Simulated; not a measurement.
# What a change does: single-point calculation on SiNH4S

System: SiNH4S, charge −1, SMILES [NH-][SiH2]S.
Method of the first run: RKS PBE0-D4/def2-TZVPPD.

The geometry comes from this level: PBE0-D4/def2-TZVPD. Text and figures count atoms from 1; the logs count them from 0 in places.

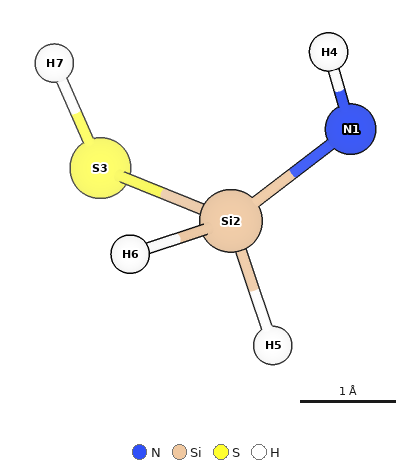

Figure 1. The input geometry (ball-and-stick view, seen at a tilt; atoms are numbered from 1 in the order of the input).

Input, the first run:
```yaml
crystal:
  periodic: [false, false, false]
  atoms:
    - {symbol: N, position_ang: [-1.052602, -0.405430, -1.218123]}
    - {symbol: Si, position_ang: [-0.097288, 0.482897, -0.224288]}
    - {symbol: S, position_ang: [1.778659, -0.409934, 0.685932]}
    - {symbol: H, position_ang: [-1.686532, -1.052017, -0.760226]}
    - {symbol: H, position_ang: [0.606592, 1.600305, -0.939689]}
    - {symbol: H, position_ang: [-0.677100, 1.107966, 1.032127]}
    - {symbol: H, position_ang: [1.128260, -1.323797, 1.424278]}
basis:
  gaussian: {orbitals: "def2-TZVPPD.json"}
total_charge: -1
hamiltonian: {xc: pbe0, dispersion: d4}
output: {orbitals: {seedname: orbitals}}
```

Command:
```bash
dft run in.yaml --threads 2 --pin off --events-out ev --progress --plain --max-ram 4352MiB
```

Hardware: 2 threads of Arm Neoverse V2, 23 GiB of memory available, shared host.

Output (the first run):
```
Functional definition: PBE0
  parameter a = 0.25
  parameter kappa = 0.804
  parameter beta = 0.06672455060314922
  exchange = (1 - a)*pbe_x(kappa = kappa, mu = beta*pi^2/3) + a*exact_x
  correlation = pbe_c(beta = beta)
1093 factors; their error is unknown
mean field evaluation 1: about -20257.9143 eV, gradient 4.5e1 eV
mean field evaluation 2: about -20220.0016 eV, gradient 1.1e2 eV
mean field evaluation 4: about -20262.0718 eV, gradient 6.7e0 eV
mean field evaluation 8: about -20262.1803 eV, gradient 1.1e-1 eV
mean field evaluation 16: about -20262.2274 eV, gradient 1.5e-4 eV
mean field -20262.22741584 eV, -744.6231233010 hartree, gradient 3.8e-5 eV, S^2 0.000000; 0 other end points of the search recorded, 0 dependent functions left out
reference -20262.22745949 eV, -744.6231249053 hartree; 21, 21 occupied and 183, 183 virtual orbitals, 1093 factors
Total energy: -20262.36824993 eV, -744.6282988583 hartree
```

For the second run the input was changed thus:
```diff
-    - {symbol: N, position_ang: [-1.052602, -0.405430, -1.218123]}
-    - {symbol: Si, position_ang: [-0.097288, 0.482897, -0.224288]}
-    - {symbol: S, position_ang: [1.778659, -0.409934, 0.685932]}
-    - {symbol: H, position_ang: [-1.686532, -1.052017, -0.760226]}
-    - {symbol: H, position_ang: [0.606592, 1.600305, -0.939689]}
-    - {symbol: H, position_ang: [-0.677100, 1.107966, 1.032127]}
-    - {symbol: H, position_ang: [1.128260, -1.323797, 1.424278]}
+    - {symbol: N, position_ang: [-0.282324, 0.485539, -0.672536]}
+    - {symbol: Si, position_ang: [-1.747442, 0.059049, -1.383720]}
+    - {symbol: S, position_ang: [1.421432, -0.324585, 1.940871]}
+    - {symbol: H, position_ang: [-2.165247, -0.973678, -0.329009]}
+    - {symbol: H, position_ang: [0.309883, 1.177946, -1.107956]}
+    - {symbol: H, position_ang: [0.171388, 0.133865, 0.207961]}
+    - {symbol: H, position_ang: [2.003540, -1.380134, 1.344462]}
```

Predict how the results change.

With the same method and basis, the second run lies 18.5 kcal/mol higher. The HOMO goes from −0.96 to −0.88 eV. The LUMO goes from 3.47 to 1.94 eV.

Output (the second run):
```
Functional definition: PBE0
  parameter a = 0.25
  parameter kappa = 0.804
  parameter beta = 0.06672455060314922
  exchange = (1 - a)*pbe_x(kappa = kappa, mu = beta*pi^2/3) + a*exact_x
  correlation = pbe_c(beta = beta)
1093 factors; their error is unknown
mean field evaluation 1: about -20259.2957 eV, gradient 3.1e1 eV
mean field evaluation 2: about -20255.2185 eV, gradient 5.2e1 eV
mean field evaluation 4: about -20261.3926 eV, gradient 2.2e0 eV
mean field evaluation 8: about -20261.4052 eV, gradient 2.8e-2 eV
mean field evaluation 16: about -20261.4534 eV, gradient 2.6e-5 eV
mean field -20261.45343373 eV, -744.5946799832 hartree, gradient 2.6e-5 eV, S^2 0.000000; 0 other end points of the search recorded, 0 dependent functions left out
reference -20261.45347583 eV, -744.5946815302 hartree; 21, 21 occupied and 183, 183 virtual orbitals, 1093 factors
Total energy: -20261.56733629 eV, -744.5988658251 hartree
```

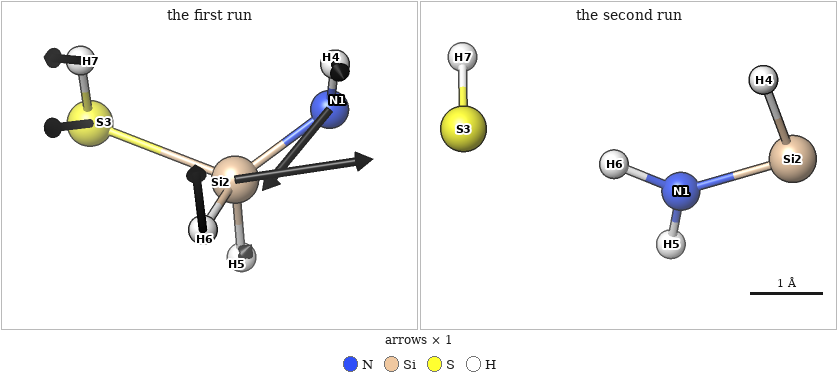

Figure 2. The two input geometries at one scale (ball-and-stick view, seen at a tilt). The black arrows on the first give the shifts of the atoms after the best rigid fit, at true length. The largest move after the best rigid fit is that of Si2, 1.97 Å. By element the largest moves are Si 1.97 Å, N 1.49 Å, H 1.47 Å, S 1.34 Å. Among the contacts that change: Si2–S3 2.268 → 4.609 Å, N1–H6 2.738 → 1.051 Å, N1–H5 2.618 → 1.010 Å, N1–H4 1.015 → 2.407 Å.

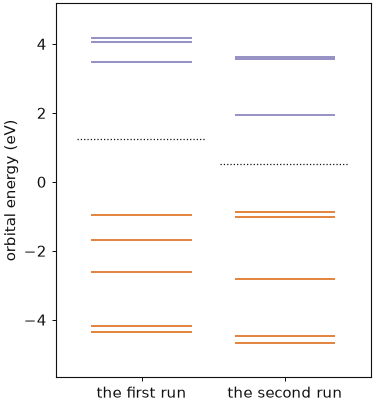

Figure 3. The five highest filled and three lowest empty orbital energies of the two runs; the dotted lines part filled from empty levels. The HOMO–LUMO gap is 4.43 eV in the first run and 2.82 eV in the second run.

The two runs side by side:

```tsv
quantity	the first run	the second run
outcome	converged	converged
total energy (hartree)	−744.628299	−744.598866
HOMO (eV)	−0.96	−0.88
LUMO (eV)	3.47	1.94
basis functions	204	204
wall time (shared host)	2.8 s	2.7 s
```
